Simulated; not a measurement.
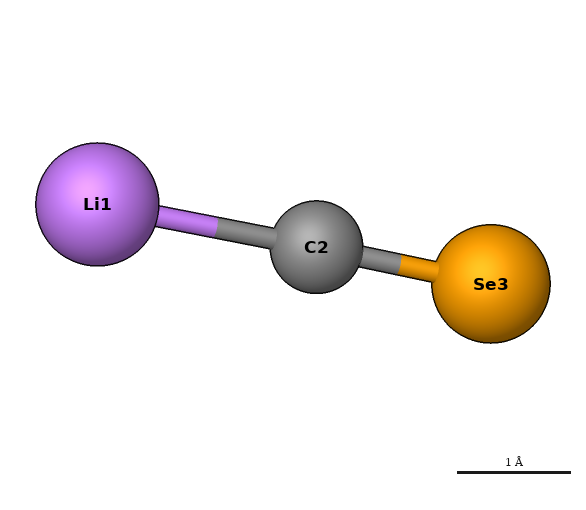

The picture comes from a calculation with the program.

The atoms are numbered. The species has charge +1 and is a spin singlet. Geometry: atoms displaced at random (about 0.02 Å) from a stationary point of PBE0-D4.

Give the bond lengths.

```tsv
bond	length (Å)
Li1–C2	2.059
C2–Se3	1.639
```

Cost: the PBE-D4/def2-TZVPP run behind this (3 atoms in its input) took 0.5 s on 2 threads of Intel Xeon 6975P-C. The host was shared, so the time is rough. The program was a development build.
